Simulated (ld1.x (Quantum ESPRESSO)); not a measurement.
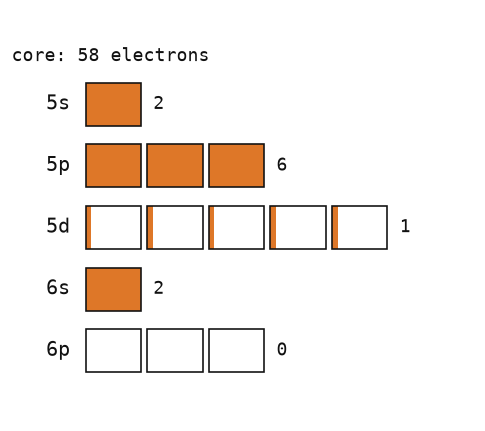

Fig. 1: The valence shells of the reference configuration: a box for each of the 2l + 1 orbitals, shaded by the share of the shell that is filled, with the electron count at the right.

**Pseudopotential generation: Tm (part 1 of 2)**

System: thulium (Tm, Z = 69), core [Kr] 4d10 4f12, reference valence 5s2 5p6 5d1 6s2 6p0, valence charge 11.
Method: TM semilocal potential, PBE, scalar-relativistic, made with ld1.x (Quantum ESPRESSO) 7.5.

The input:
```
 &input
   title='Tm', zed=69., rel=1, dft='PBE', iswitch=3,
   config='[Xe] 4f12 5d1 5f-2 6s2 6p0',
   nld=4, rlderiv=3.05, eminld=-6.0, emaxld=5.0, deld=0.02
 /
 &inputp
   pseudotype=1, tm=.true., lloc=2,
   nlcc=.true., rcore=1.50,
   file_pseudopw='Tm.pp', file_wfcaegen='ae.wfc', file_wfcncgen='nc.wfc'
 /
4
5S  1  0   2.00   0.00  1.25  1.25  0.0
5P  2  1   6.00   0.00  1.40  1.40  0.0
5F  4  3  -2.00   0.45  2.80  2.80  0.0
5D  3  2   1.00   0.00  2.80  2.80  0.0
 &test
   configts(1)='5s2 5p6 5d1 6s2 6p0'
 /
```

Input of the test run:
```
 &input
   title='Tm', zed=69., rel=1, dft='PBE', iswitch=2,
   config='[Xe] 4f12 5d1 5f-2 6s2 6p0'
 /
 &test
   file_pseudo='Tm.pp', nconf=8,
   configts(1)='5s2 5p6 5d1 6s2 6p0',
   configts(2)='5s2 5p6 5d1 6s1 6p0',
   configts(3)='5s2 5p6 5d1 6s0 6p0',
   configts(4)='5s2 5p6 5d0 6s0 6p0',
   configts(5)='5s2 5p6 5d0 6s2 6p1',
   configts(6)='5s2 5p6 5d1 6s0 6p1',
   configts(7)='5s2 5p6 5d2 6s0 6p0',
   configts(8)='5s2 5p5 5d1 6s2 6p0'
 /
```

Run as:
```bash
ld1.x < Tm.in > Tm.out
```

The program's output:
```
     Program LD1 v.7.5
     --------------------------- All-electron run ----------------------------

     Tm
     scalar relativistic calculation

     atomic number is 69.00
     dft =PBE   lsd =0 sic =0 latt =0  beta=0.20 tr2=1.0E-14
     Exchange-correlation= PBE
                           (   1   4   3   4   0   0   0)
     mesh =1269 r(mesh) = 101.07810 a.u. xmin = -7.00 dx = 0.01250
     1 Ry =  13.60569312 eV, c = 137.03599908

     n l     nl                  e(Ry)          e(Ha)          e(eV)
     1 0     1S 1( 2.00)     -4358.3698     -2179.1849    -59298.6417
     2 0     2S 1( 2.00)      -735.7660      -367.8830    -10010.6061
     2 1     2P 1( 6.00)      -649.6279      -324.8139     -8838.6378
     3 0     3S 1( 2.00)      -165.8262       -82.9131     -2256.1799
     3 1     3P 1( 6.00)      -139.7481       -69.8741     -1901.3703
     4 0     4S 1( 2.00)       -33.1176       -16.5588      -450.5878
     4 1     4P 1( 6.00)       -24.5410       -12.2705      -333.8978
     3 2     3D 1(10.00)      -107.5734       -53.7867     -1463.6101
     5 0     5S 1( 2.00)        -4.2380        -2.1190       -57.6612
     5 1     5P 1( 6.00)        -2.2334        -1.1167       -30.3868
     4 2     4D 1(10.00)       -13.1553        -6.5776      -178.9867
     4 3     4F 1(12.00)        -0.7031        -0.3515        -9.5660
     5 2     5D 1( 1.00)        -0.1450        -0.0725        -1.9725
     6 0     6S 1( 2.00)        -0.3301        -0.1651        -4.4918
     6 1     6P 1( 0.00)        -0.0982        -0.0491        -1.3363

     final scf error:  7.2E-15 reached in  29 iterations

     Etot =  -27134.584776 Ry,  -13567.292388 Ha, -369184.833484 eV

     Ekin =   29498.032809 Ry,   14749.016404 Ha,  401341.182130 eV
     Encl =  -66664.923321 Ry,  -33332.461660 Ha, -907022.488769 eV
     Eh   =   10601.799770 Ry,    5300.899885 Ha,  144244.834216 eV
     Exc  =    -569.494034 Ry,    -284.747017 Ha,   -7748.361060 eV

     normalization and overlap integrals

     s(1S/1S) =  1.000000  <r> =   0.0200  <r2> =    0.0005  r(max) =   0.0126
     s(2S/2S) =  1.000000  <r> =   0.0849  <r2> =    0.0085  r(max) =   0.0718
     s(2P/2P) =  1.000000  <r> =   0.0754  <r2> =    0.0069  r(max) =   0.0588
     s(3S/3S) =  1.000000  <r> =   0.2210  <r2> =    0.0558  r(max) =   0.2026
     s(3P/3P) =  1.000000  <r> =   0.2203  <r2> =    0.0563  r(max) =   0.2001
     s(4S/4S) =  1.000000  <r> =   0.4974  <r2> =    0.2793  r(max) =   0.4623
     s(4P/4P) =  1.000000  <r> =   0.5277  <r2> =    0.3169  r(max) =   0.4860
     s(3D/3D) =  1.000000  <r> =   0.1999  <r2> =    0.0469  r(max) =   0.1638
     s(5S/5S) =  1.000000  <r> =   1.2134  <r2> =    1.6581  r(max) =   1.0815
     s(5P/5P) =  1.000000  <r> =   1.4377  <r2> =    2.3551  r(max) =   1.2410
     s(4D/4D) =  1.000000  <r> =   0.5699  <r2> =    0.3770  r(max) =   0.4983
     s(4F/4F) =  1.000000  <r> =   0.7581  <r2> =    0.7640  r(max) =   0.4921
     s(5D/5D) =  1.000000  <r> =   2.8883  <r2> =   10.6263  r(max) =   1.8746
     s(6S/6S) =  1.000000  <r> =   3.7391  <r2> =   15.9473  r(max) =   3.1689
     s(6P/6P) =  1.000000  <r> =   5.4597  <r2> =   34.6531  r(max) =   4.3859

     ------------------------ End of All-electron run ------------------------

     --------------------- Generating NC pseudopotential ---------------------

      Generating local pot.: lloc=2, matching radius rcloc =   2.8000

      Computing core charge for nlcc:

       r > 1.52 : true rho core
       r < 1.52 : rho core = a sin(br)/r    a=   2.52  b=   1.74

      Integrated core pseudo-charge :   4.98

      Wfc   5S  rcut= 1.241  Using Troullier-Martins method

      Wfc   5P  rcut= 1.406  Using Troullier-Martins method

      Wfc   5F  rcut= 2.832  Using Troullier-Martins method

     ------------------- End of pseudopotential generation -------------------

     --------------------------- All-electron run ----------------------------

     Tm
     scalar relativistic calculation

     atomic number is 69.00
     dft =PBE   lsd =0 sic =0 latt =0  beta=0.20 tr2=1.0E-14
     Exchange-correlation= PBE
                           (   1   4   3   4   0   0   0)
     mesh =1269 r(mesh) = 101.07810 a.u. xmin = -7.00 dx = 0.01250
     1 Ry =  13.60569312 eV, c = 137.03599908

     n l     nl                  e(Ry)          e(Ha)          e(eV)
     1 0     1S 1( 2.00)     -4358.3698     -2179.1849    -59298.6417
     2 0     2S 1( 2.00)      -735.7660      -367.8830    -10010.6061
     2 1     2P 1( 6.00)      -649.6279      -324.8139     -8838.6378
     3 0     3S 1( 2.00)      -165.8262       -82.9131     -2256.1799
     3 1     3P 1( 6.00)      -139.7481       -69.8741     -1901.3703
     4 0     4S 1( 2.00)       -33.1176       -16.5588      -450.5878
     4 1     4P 1( 6.00)       -24.5410       -12.2705      -333.8978
     3 2     3D 1(10.00)      -107.5734       -53.7867     -1463.6101
     5 0     5S 1( 2.00)        -4.2380        -2.1190       -57.6612
     5 1     5P 1( 6.00)        -2.2334        -1.1167       -30.3868
     4 2     4D 1(10.00)       -13.1553        -6.5776      -178.9867
     4 3     4F 1(12.00)        -0.7031        -0.3515        -9.5660
     5 2     5D 1( 1.00)        -0.1450        -0.0725        -1.9725
     6 0     6S 1( 2.00)        -0.3301        -0.1651        -4.4918
     6 1     6P 1( 0.00)        -0.0982        -0.0491        -1.3363

     final scf error:  7.2E-15 reached in  29 iterations

     Etot =  -27134.584776 Ry,  -13567.292388 Ha, -369184.833484 eV

     Ekin =   29498.032809 Ry,   14749.016404 Ha,  401341.182130 eV
     Encl =  -66664.923321 Ry,  -33332.461660 Ha, -907022.488769 eV
     Eh   =   10601.799770 Ry,    5300.899885 Ha,  144244.834216 eV
     Exc  =    -569.494034 Ry,    -284.747017 Ha,   -7748.361060 eV

     normalization and overlap integrals

     s(1S/1S) =  1.000000  <r> =   0.0200  <r2> =    0.0005  r(max) =   0.0126
     s(2S/2S) =  1.000000  <r> =   0.0849  <r2> =    0.0085  r(max) =   0.0718
     s(2P/2P) =  1.000000  <r> =   0.0754  <r2> =    0.0069  r(max) =   0.0588
     s(3S/3S) =  1.000000  <r> =   0.2210  <r2> =    0.0558  r(max) =   0.2026
     s(3P/3P) =  1.000000  <r> =   0.2203  <r2> =    0.0563  r(max) =   0.2001
     s(4S/4S) =  1.000000  <r> =   0.4974  <r2> =    0.2793  r(max) =   0.4623
     s(4P/4P) =  1.000000  <r> =   0.5277  <r2> =    0.3169  r(max) =   0.4860
     s(3D/3D) =  1.000000  <r> =   0.1999  <r2> =    0.0469  r(max) =   0.1638
     s(5S/5S) =  1.000000  <r> =   1.2134  <r2> =    1.6581  r(max) =   1.0815
     s(5P/5P) =  1.000000  <r> =   1.4377  <r2> =    2.3551  r(max) =   1.2410
     s(4D/4D) =  1.000000  <r> =   0.5699  <r2> =    0.3770  r(max) =   0.4983
     s(4F/4F) =  1.000000  <r> =   0.7581  <r2> =    0.7640  r(max) =   0.4921
     s(5D/5D) =  1.000000  <r> =   2.8883  <r2> =   10.6263  r(max) =   1.8746
     s(6S/6S) =  1.000000  <r> =   3.7391  <r2> =   15.9473  r(max) =   3.1689
     s(6P/6P) =  1.000000  <r> =   5.4597  <r2> =   34.6531  r(max) =   4.3859

     ------------------------ End of All-electron run ------------------------

     Computing logarithmic derivative in   3.03334
     Computing logarithmic derivative in   3.03334
     Computing the partial wave expansion
     R is outside the sphere for l=    0 j= 0.00
     R is outside the sphere for l=    1 j= 0.00
       no projector for channel:   2
     R is outside the sphere for l=    3 j= 0.00

     ---------------------- Testing the pseudopotential ----------------------

     Tm
     scalar relativistic calculation

     atomic number is 69.00   valence charge is 11.00
     dft =PBE   lsd =0 sic =0 latt =0  beta=0.20 tr2=1.0E-14
     mesh =1269 r(mesh) = 101.07810 xmin = -7.00 dx = 0.01250

     n l     nl             e AE (Ry)        e PS (Ry)    De AE-PS (Ry)
     1 0     5S   1( 2.00)       -4.23802       -4.23808        0.00006
     2 1     5P   1( 6.00)       -2.23339       -2.23342        0.00003
     3 2     5D   1( 1.00)       -0.14497       -0.14497       -0.00000
     2 0     6S   1( 2.00)       -0.33014       -0.33357        0.00343
     3 1     6P   1( 0.00)       -0.09821       -0.09872        0.00051

     eps = 6.0E-15  iter = 19

     Etot =  -27134.584776 Ry,  -13567.292388 Ha, -369184.833484 eV
     Etotps =   -84.224895 Ry,     -42.112448 Ha,   -1145.938075 eV

     Ekin =      23.875264 Ry,      11.937632 Ha,     324.839512 eV
     Encl =    -150.013246 Ry,     -75.006623 Ha,   -2041.034196 eV
     Ehrt =      60.299625 Ry,      30.149812 Ha,     820.418188 eV
     Ecxc =     -15.506038 Ry,      -7.753019 Ha,    -210.970395 eV
     (Ecc =      -3.221878 Ry,      -1.610939 Ha,     -43.835879 eV)
     Epseu=      -2.880499 Ry,      -1.440249 Ha,     -39.191185 eV

     ---------------------- End of pseudopotential test ----------------------
```

Output of the test run (extracts):
```
     ---------------------- Testing the pseudopotential ----------------------

     Tm
     scalar relativistic calculation

     atomic number is 69.00   valence charge is 11.00
     dft =PBE   lsd =0 sic =0 latt =0  beta=0.20 tr2=1.0E-14
     mesh =1269 r(mesh) = 101.07810 xmin = -7.00 dx = 0.01250

     n l     nl             e AE (Ry)        e PS (Ry)    De AE-PS (Ry)
     1 0     5S   1( 2.00)       -4.23802       -4.23808        0.00006
     2 1     5P   1( 6.00)       -2.23339       -2.23342        0.00003
     3 2     5D   1( 1.00)       -0.14497       -0.14497       -0.00000
     2 0     6S   1( 2.00)       -0.33014       -0.33357        0.00343
     3 1     6P   1( 0.00)       -0.09821       -0.09872        0.00051

     eps = 7.3E-15  iter = 23

     Etot =  -27134.584776 Ry,  -13567.292388 Ha, -369184.833484 eV
     Etotps =   -84.224897 Ry,     -42.112448 Ha,   -1145.938101 eV

     Ekin =      23.871234 Ry,      11.935617 Ha,     324.784682 eV
     Encl =    -150.013248 Ry,     -75.006624 Ha,   -2041.034216 eV
     Ehrt =      60.299626 Ry,      30.149813 Ha,     820.418204 eV
     Ecxc =     -15.506038 Ry,      -7.753019 Ha,    -210.970397 eV
     (Ecc =      -3.221878 Ry,      -1.610939 Ha,     -43.835879 eV)
     Epseu=      -2.876470 Ry,      -1.438235 Ha,     -39.136374 eV

     ---------------------- End of pseudopotential test ----------------------

     ---------------------- Testing the pseudopotential ----------------------

     Tm
     scalar relativistic calculation

     atomic number is 69.00   valence charge is 11.00
     dft =PBE   lsd =0 sic =0 latt =0  beta=0.20 tr2=1.0E-14
     mesh =1269 r(mesh) = 101.07810 xmin = -7.00 dx = 0.01250

     n l     nl             e AE (Ry)        e PS (Ry)    De AE-PS (Ry)
     1 0     5S   1( 2.00)       -4.72459       -4.74003        0.01543  !
     2 1     5P   1( 6.00)       -2.71983       -2.73388        0.01405  !
     3 2     5D   1( 1.00)       -0.59078       -0.60650        0.01571  !
     2 0     6S   1( 1.00)       -0.73014       -0.75605        0.02591  !
     3 1     6P   1( 0.00)       -0.43630       -0.46078        0.02448  !

     eps = 8.0E-15  iter = 12

     Etot =  -27134.059393 Ry,  -13567.029697 Ha, -369177.685287 eV
     Etotps =   -83.685445 Ry,     -41.842723 Ha,   -1138.598489 eV
     dEtot_ae =       0.525383 Ry
     dEtot_ps =       0.539452 Ry,   Delta E=      -0.014069 Ry

     Ekin =      23.733879 Ry,      11.866939 Ha,     322.915874 eV
     Encl =    -144.569434 Ry,     -72.284717 Ha,   -1966.967349 eV
     Ehrt =      55.142945 Ry,      27.571473 Ha,     750.257990 eV
     Ecxc =     -15.115645 Ry,      -7.557823 Ha,    -205.658833 eV
     (Ecc =      -3.221878 Ry,      -1.610939 Ha,     -43.835879 eV)
     Epseu=      -2.877190 Ry,      -1.438595 Ha,     -39.146170 eV

     ---------------------- End of pseudopotential test ----------------------

     ---------------------- Testing the pseudopotential ----------------------

     Tm
     scalar relativistic calculation

     atomic number is 69.00   valence charge is 11.00
     dft =PBE   lsd =0 sic =0 latt =0  beta=0.20 tr2=1.0E-14
     mesh =1269 r(mesh) = 101.07810 xmin = -7.00 dx = 0.01250

     n l     nl             e AE (Ry)        e PS (Ry)    De AE-PS (Ry)
     1 0     5S   1( 2.00)       -5.30129       -5.33251        0.03122  !
     2 1     5P   1( 6.00)       -3.29315       -3.32156        0.02840  !
     3 2     5D   1( 1.00)       -1.11151       -1.14294        0.03143  !
     2 0     6S   1( 0.00)       -1.18017       -1.23078        0.05062  !
     3 1     6P   1( 0.00)       -0.82401       -0.88031        0.05630  !

     eps = 3.2E-16  iter =  9

     Etot =  -27133.108760 Ry,  -13566.554380 Ha, -369164.751255 eV
     Etotps =   -82.695561 Ry,     -41.347781 Ha,   -1125.130432 eV
     dEtot_ae =       1.476017 Ry
     dEtot_ps =       1.529335 Ry,   Delta E=      -0.053319 Ry

     Ekin =      23.368693 Ry,      11.684347 Ha,     317.947271 eV
     Encl =    -138.113482 Ry,     -69.056741 Ha,   -1879.129650 eV
     Ehrt =      49.604662 Ry,      24.802331 Ha,     674.905808 eV
     Ecxc =     -14.668205 Ry,      -7.334102 Ha,    -199.571093 eV
     (Ecc =      -3.221878 Ry,      -1.610939 Ha,     -43.835879 eV)
     Epseu=      -2.887230 Ry,      -1.443615 Ha,     -39.282768 eV

     ---------------------- End of pseudopotential test ----------------------

     ---------------------- Testing the pseudopotential ----------------------

     Tm
     scalar relativistic calculation

     atomic number is 69.00   valence charge is 11.00
     dft =PBE   lsd =0 sic =0 latt =0  beta=0.20 tr2=1.0E-14
     mesh =1269 r(mesh) = 101.07810 xmin = -7.00 dx = 0.01250

     n l     nl             e AE (Ry)        e PS (Ry)    De AE-PS (Ry)
     1 0     5S   1( 2.00)       -6.16400       -6.21378        0.04978  !
     2 1     5P   1( 6.00)       -4.13349       -4.17749        0.04400  !
     3 2     5D   1( 0.00)       -1.83937       -1.88059        0.04122  !
     2 0     6S   1( 0.00)       -1.76110       -1.83531        0.07421  !
     3 1     6P   1( 0.00)       -1.31400       -1.41025        0.09624  !

     eps = 1.4E-16  iter =  7

     Etot =  -27131.641578 Ry,  -13565.820789 Ha, -369144.789227 eV
     Etotps =   -81.192533 Ry,     -40.596267 Ha,   -1104.680693 eV
     dEtot_ae =       2.943199 Ry
     dEtot_ps =       3.032364 Ry,   Delta E=      -0.089165 Ry

     Ekin =      21.583879 Ry,      10.791940 Ha,     293.663637 eV
     Encl =    -128.156417 Ry,     -64.078209 Ha,   -1743.656886 eV
     Ehrt =      42.186028 Ry,      21.093014 Ha,     573.970150 eV
     Ecxc =     -13.878462 Ry,      -6.939231 Ha,    -188.826101 eV
     (Ecc =      -3.221878 Ry,      -1.610939 Ha,     -43.835879 eV)
     Epseu=      -2.927561 Ry,      -1.463780 Ha,     -39.831493 eV

     ---------------------- End of pseudopotential test ----------------------

     ---------------------- Testing the pseudopotential ----------------------

     Tm
     scalar relativistic calculation

     atomic number is 69.00   valence charge is 11.00
     dft =PBE   lsd =0 sic =0 latt =0  beta=0.20 tr2=1.0E-14
     mesh =1269 r(mesh) = 101.07810 xmin = -7.00 dx = 0.01250

     n l     nl             e AE (Ry)        e PS (Ry)    De AE-PS (Ry)
     1 0     5S   1( 2.00)       -4.47620       -4.48137        0.00517  !
     2 1     5P   1( 6.00)       -2.45986       -2.46358        0.00372
     3 2     5D   1( 0.00)       -0.29566       -0.29523       -0.00043
     2 0     6S   1( 2.00)       -0.42894       -0.42989        0.00095
     3 1     6P   1( 1.00)       -0.16045       -0.15520       -0.00525  !

     eps = 3.8E-15  iter = 12

     Etot =  -27134.495971 Ry,  -13567.247986 Ha, -369183.625235 eV
     Etotps =   -84.134399 Ry,     -42.067200 Ha,   -1144.706818 eV
     dEtot_ae =       0.088805 Ry
     dEtot_ps =       0.090498 Ry,   Delta E=      -0.001693 Ry

     Ekin =      23.095553 Ry,      11.547777 Ha,     314.231007 eV
     Encl =    -147.161467 Ry,     -73.580734 Ha,   -2002.233763 eV
     Ehrt =      58.063040 Ry,      29.031520 Ha,     789.987907 eV
     Ecxc =     -15.236417 Ry,      -7.618208 Ha,    -207.302011 eV
     (Ecc =      -3.221878 Ry,      -1.610939 Ha,     -43.835879 eV)
     Epseu=      -2.895109 Ry,      -1.447554 Ha,     -39.389959 eV

     ---------------------- End of pseudopotential test ----------------------

     ---------------------- Testing the pseudopotential ----------------------

     Tm
     scalar relativistic calculation

     atomic number is 69.00   valence charge is 11.00
     dft =PBE   lsd =0 sic =0 latt =0  beta=0.20 tr2=1.0E-14
     mesh =1269 r(mesh) = 101.07810 xmin = -7.00 dx = 0.01250

     n l     nl             e AE (Ry)        e PS (Ry)    De AE-PS (Ry)
     1 0     5S   1( 2.00)       -4.82845       -4.84165        0.01319  !
     2 1     5P   1( 6.00)       -2.82177       -2.83307        0.01130  !
     3 2     5D   1( 1.00)       -0.66966       -0.68217        0.01251  !
     2 0     6S   1( 0.00)       -0.78810       -0.81054        0.02244  !
     3 1     6P   1( 1.00)       -0.48754       -0.50400        0.01646  !

     eps = 6.7E-15  iter = 10

     Etot =  -27133.762108 Ry,  -13566.881054 Ha, -369173.640513 eV
     Etotps =   -83.384459 Ry,     -41.692230 Ha,   -1134.503361 eV
     dEtot_ae =       0.822668 Ry
     dEtot_ps =       0.840438 Ry,   Delta E=      -0.017770 Ry

     Ekin =      23.794568 Ry,      11.897284 Ha,     323.741594 eV
     Encl =    -143.466163 Ry,     -71.733082 Ha,   -1951.956592 eV
     Ehrt =      54.199752 Ry,      27.099876 Ha,     737.425199 eV
     Ecxc =     -15.026802 Ry,      -7.513401 Ha,    -204.450061 eV
     (Ecc =      -3.221878 Ry,      -1.610939 Ha,     -43.835879 eV)
     Epseu=      -2.885814 Ry,      -1.442907 Ha,     -39.263500 eV

     ---------------------- End of pseudopotential test ----------------------
```

(Continued in part 2.) Outcome of the run: generated.

Time and hardware: the calculation behind this took 1.6 s (wall time) on one thread (processor not recorded).
